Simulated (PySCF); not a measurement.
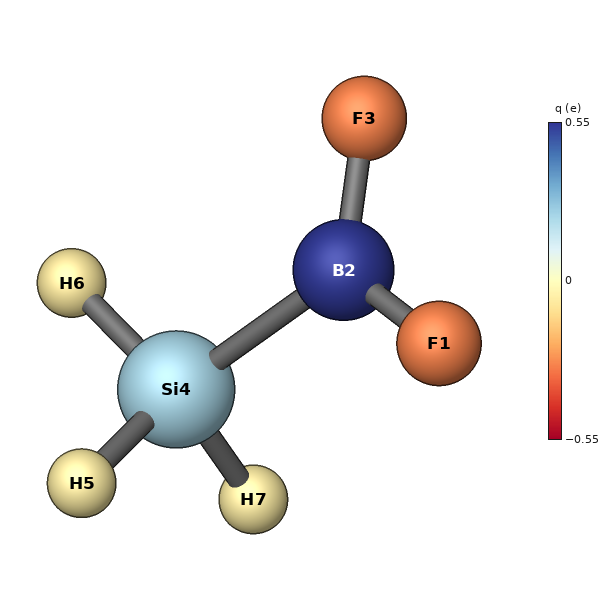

Atoms are coloured by their Mulliken charges. The geometry was computed by an optimisation with PBE0-D3(BJ)/def2-SVP. No frequency run is at hand to confirm it as a minimum. Properties computed with PBE0/pcSseg-1 in acetone (IEF-PCM) (PySCF 2.14.0).

**Which atom carries the highest charge (most positive or least negative)?**

B2 (0.54 e).

**And the lowest?**

F1, F3 (−0.29 e).

List the Mulliken charges.

```tsv
atom	value (e)
F1	−0.29
B2	0.54
F3	−0.29
Si4	0.22
H5	−0.06
H6	−0.07
H7	−0.06
```

Mulliken values depend strongly on the basis set and can even reverse the polarity of a bond.

The PBE0/pcSseg-1 NMR shielding run behind this (7 atoms in its input) needed 4.3 s of wall time on one thread of Arm Neoverse V1, with a peak memory of 0.45 GiB. The host was shared with other jobs, which can slow a run.
